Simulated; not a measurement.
CH5FO2Si

| atom | x (Å) | y (Å) | z (Å) |
| --- | --- | --- | --- |
| Si | -0.3011 | -0.2456 | 0.2658 |
| F | -0.7670 | -1.7792 | -0.1104 |
| C | 1.0951 | 0.2431 | -0.8649 |
| H | 0.8133 | 0.1073 | -1.9282 |
| O | -1.6746 | 0.7040 | 0.1514 |
| O | 0.2540 | -0.1645 | 1.8306 |
| H | 1.9918 | -0.3769 | -0.6651 |
| H | 1.3691 | 1.3057 | -0.7112 |
| H | -2.3465 | 0.4073 | -0.4884 |
| H | -0.4341 | -0.2011 | 2.5202 |

Method: RKS BLYP-D4/def2-SVP.

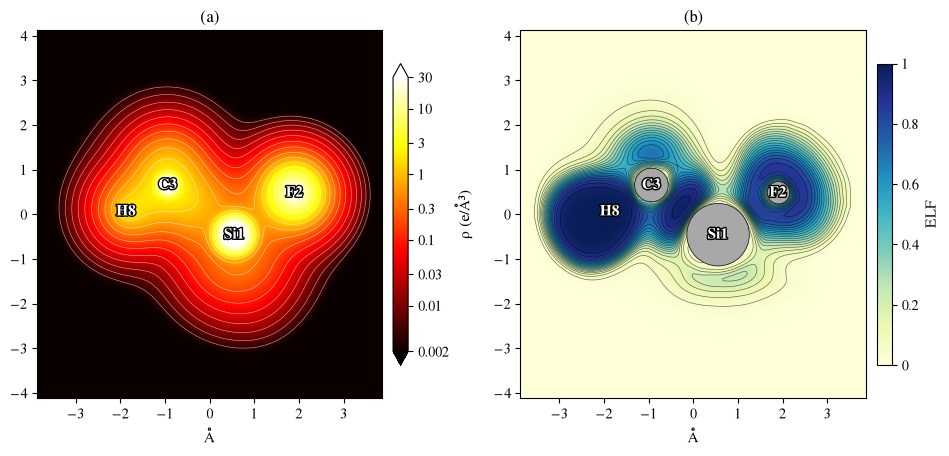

Figure 1. (a) electron density; (b) electron localisation function on the plane of atoms F2, Si1 and C3. Grey discs cover the atomic cores in the ELF map.

**Describe what can be read from this map.**

- The plane passes through Si, F, C and H nuclei.
- Si–F (1.65 Å): the density is about 0.95 e/Å³ at the midpoint; the ELF peaks at about 0.85 in the valence shell of F, 0.6 Å from its nucleus, and is about 0.40 at the midpoint.
- C–Si (1.86 Å): ρ at the midpoint is about 1 e/Å³; the ELF peaks at about 0.95 between the atoms, as expected for localised, covalent bonding.
- C–H (1.11 Å): ρ at the midpoint is about 1.9 e/Å³; the ELF climbs to about 1 towards the hydrogen, as it does in any bond to H: a covalent bond by its length.
- The ELF also peaks beside F2, away from the bonds: lone-pair regions.

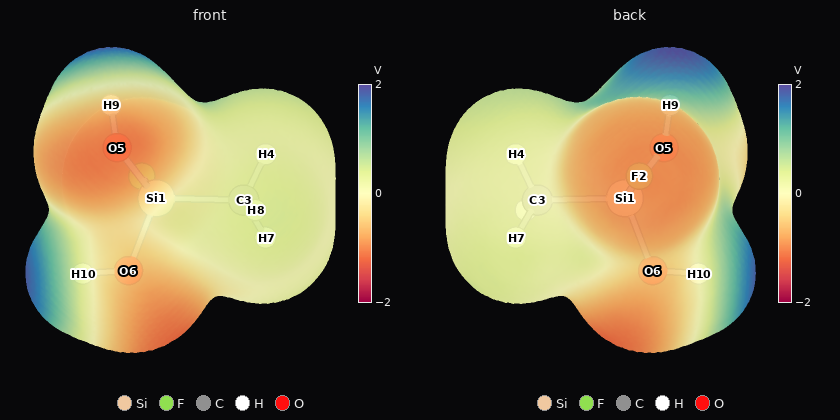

Figure 2. The molecular electrostatic potential painted on the density surface at 0.001 e/bohr³, seen from the front and from behind; red is negative and blue positive.

**Describe the electrostatic potential map.**

The most negative region (about −1.2 V) lies over O6, the most positive (about +1.9 V) over H9. O6 is a likely acceptor of a hydrogen bond.

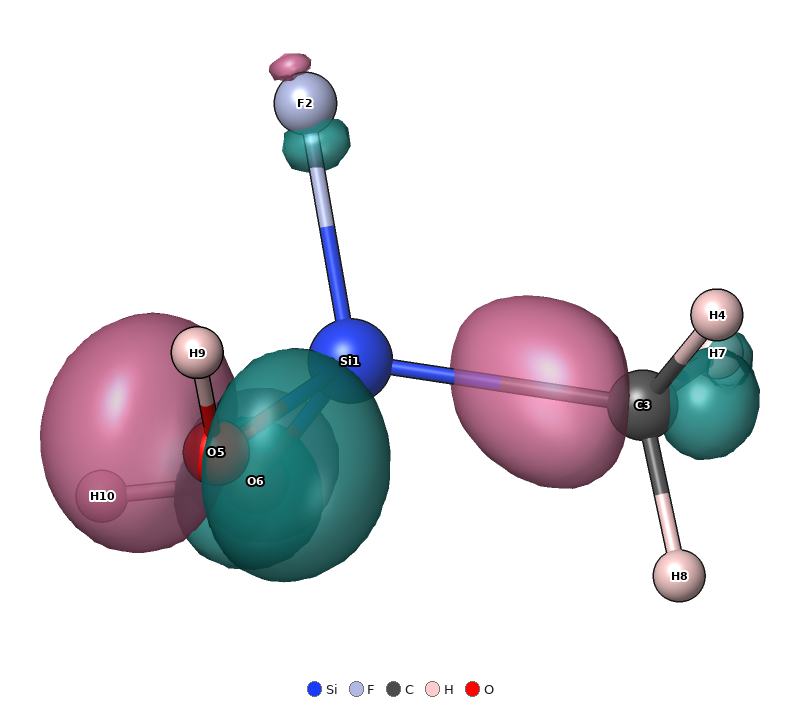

Figure 3. The HOMO at ±0.2 Å⁻³ᐟ² (teal and pink are the two phases), seen from one side.

**What is the character of this orbital?**

It lies mainly on O5 (about 55 %), O6 (about 10 %), C3 (about 10 %) and Si1 (about 10 %). Its energy is −7.06 eV.

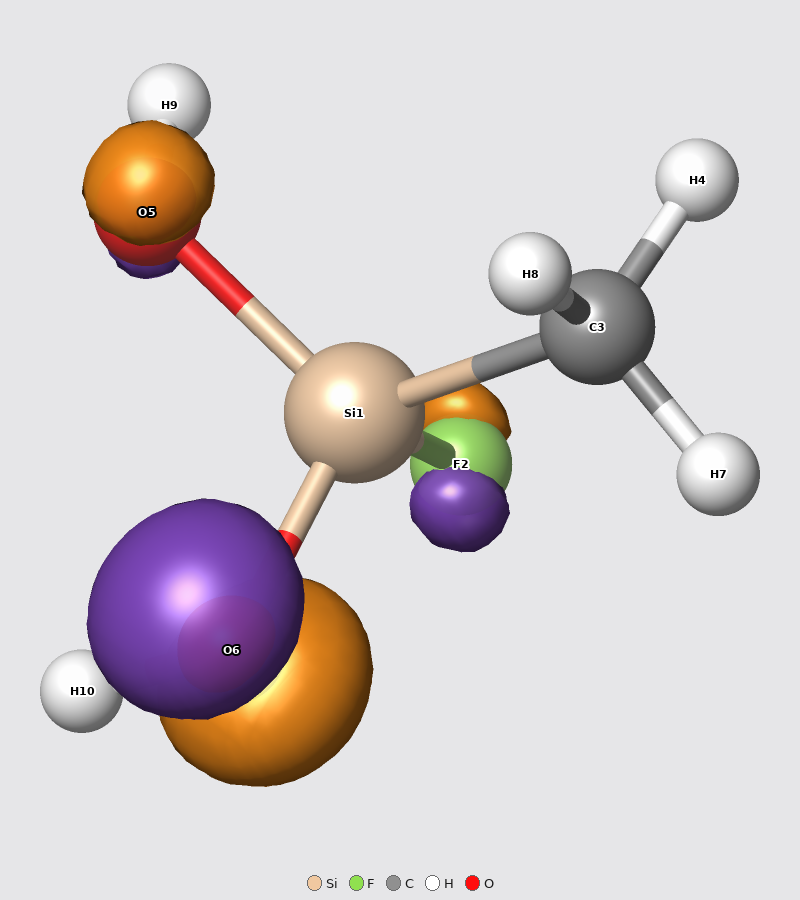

Figure 4. The HOMO−1 at ±0.3 Å⁻³ᐟ² (orange and purple are the two phases), seen at a tilt.

**Describe this orbital and give its energy.**

It lies mainly on O6 (about 70 %), O5 (about 10 %) and F2 (about 5 %); largely a lone pair of O6. Its energy is −7.29 eV.

The BLYP-D4/def2-SVP relaxation behind this (10 atoms in its input) took 21 s of wall time on 2 threads of Intel Xeon Platinum 8488C (Sapphire Rapids), with a peak memory of 0.17 GiB. Command: `dft run input.yaml --threads 2 --pin off --max-ram 3072MiB --backend cpu --events-out ev --progress --plain --runs-dir out`. The host was shared with other jobs. The program was a development build.
